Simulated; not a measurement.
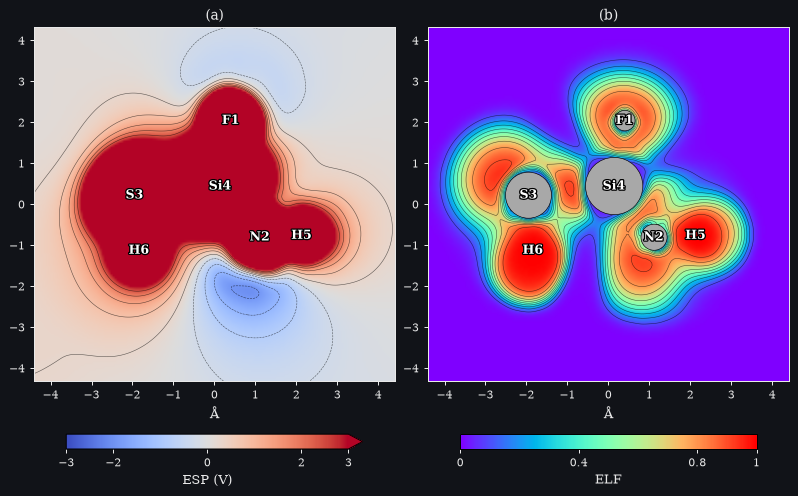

FH$_{2}$NSSi (SMILES N=[Si](F)S). (a) molecular electrostatic potential; (b) electron localisation function on the molecular plane. Grey discs cover the atomic cores in the ELF map.

Geometry: B3LYP-D3(BJ)/def2-SVP.

Computed with isolated molecule in a Gaussian basis; Kohn-Sham density functional theory, functional PBE0.

```xyz
6

F    -2.2050    2.6347    0.2432
N    -0.6522    0.1971    0.7552
S     0.6269    2.8134   -0.6464
Si   -0.9015    1.6758    0.2440
H    -1.3463   -0.4036    1.1918
H     1.5122    1.7985   -0.5012
```

Describe what can be read from this map.

The plane passes through F, N, S, Si and H nuclei. Si–N (1.58 Å): the ELF peaks at about 0.85 between the atoms: a short, strongly polar bond. Si–F (1.62 Å): the ELF peaks at about 0.85 in the valence shell of F, 0.6 Å from its nucleus, and is about 0.55 at the midpoint. Si–S (2.10 Å): the ELF peaks at about 0.90 between the atoms (a covalent bond). N–H (1.02 Å): the ELF climbs to about 1 towards the hydrogen, as it does in any bond to H; an ordinary covalent bond to hydrogen. S–H (1.35 Å): the ELF climbs to about 1 towards the hydrogen. The ELF also peaks beside N2, S3 and F1, away from the bonds: lone-pair regions. Outside the dense part of the molecule the potential is most negative (−2.0 V) near N2.

Run time: the run behind this (6 atoms in its input) took 6.3 s of wall time on one thread of Arm Neoverse V2. Launch command: `dft run input.yaml --threads 1 --pin off --max-ram 2610MiB --events-out events.jsonl --progress --plain --runs-dir runs`. The host was shared, so the time is rough. The program was a development build.
